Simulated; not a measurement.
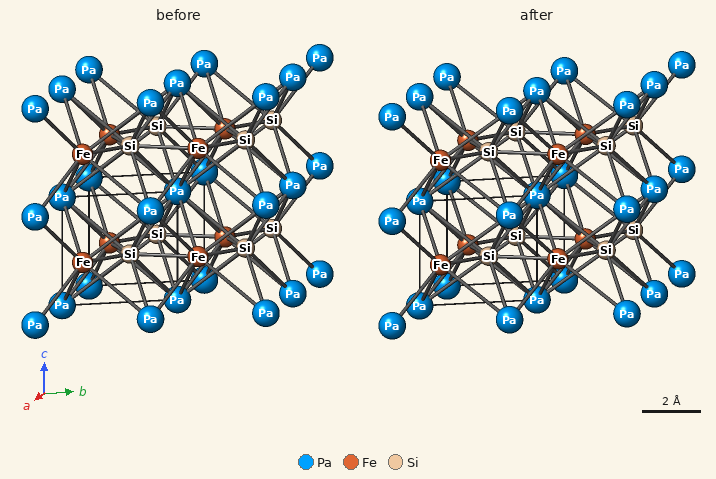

The structure of crystalline PaFeSi (built on the BaPtSb type) (coarse preliminary run) before (left) and after (right) a relaxation, at one scale.

The picture is a ball-and-stick view of the cell of the calculation, repeated 2 × 2 × 2 with one cell outlined, seen slightly off an axis.

Case: volume 19.434 Å^3/atom.

Theory: DFT PBEsol, scalar-relativistic, plane waves, PAW. Settings: plane-wave cutoff 420 eV; k-point mesh 6 × 6 × 4; occupations gaussian; smearing width 0.05 eV; collinear spin; cell relaxed at fixed volume; force threshold 0.04 eV/Å; at most 40 steps.

What changed between the two?

After 3 accepted moves (6 points after the start) the energy has fallen by 5.4 meV per atom. All forces vanish by symmetry, so only the cell relaxes. Pressure: −15.39 GPa at the start and −16.32 GPa at the end. The line search rejected the trial steps at points 2, 4 of the run. The SCF was repeated once at an unchanged geometry on a basis and grid sized afresh for the cell, which shifted the energy by less than 0.05 meV per atom at most. The atoms keep their places relative to the cell (all moves are under 0.005 Å). The drawn cell changes at constant volume: a = b 4.200 → 4.273 Å (+1.7 %), c 3.816 → 3.687 Å (−3.4 %). Among the contacts that change: Fe–Si 2.425 → 2.467 Å, Fe–Pa 3.086 → 3.080 Å, Pa–Si 3.086 → 3.080 Å. The space group stays P-6m2 (No. 187). Cost: 22 s on 4 threads of Arm Neoverse V1 (shared host), peak memory 0.45 GiB.

Limits of the set-up: the k-point mesh is coarse for a cell with partly filled bands.
